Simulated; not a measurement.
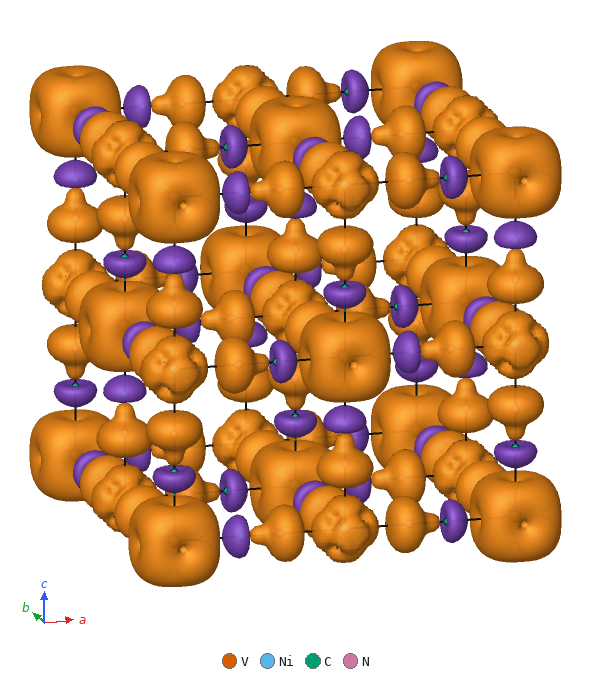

Figure 1: VNiC$_{6}$N$_{6}$. Isosurfaces of the spin density at +0.015 (orange) and −0.015 e/Å³ (purple), seen slightly off an axis. Sticks mark near contacts.

Space group Fm-3m; a structure generated by program, which may or may not match a known phase; spin-polarised.

The calculation used DFT PBE, scalar-relativistic, plane waves, PAW.

Core electrons are frozen (PAW), and the valence fields are smoothed inside the atomic spheres.

**Which atoms carry the moments, and with what signs?**

The largest spin moments sit on V: +1.0 μB (×4); Ni: +1.2 μB (×4) in one cell of 56 atoms, with smaller moments on other sites: N (up to +0.05 μB): parallel main moments (a ferromagnetic arrangement) in this solution. The cell of the calculation (14 atoms) carries 3.0 μB of net spin moment.

Timing: the PBE cell relaxation behind this (14 atoms in its input) took 2.5 min of wall time on one thread of Intel Xeon 6975P-C (Granite Rapids), with a peak memory of 1 GiB. The host was shared, so the time is rough. The program was a development build.
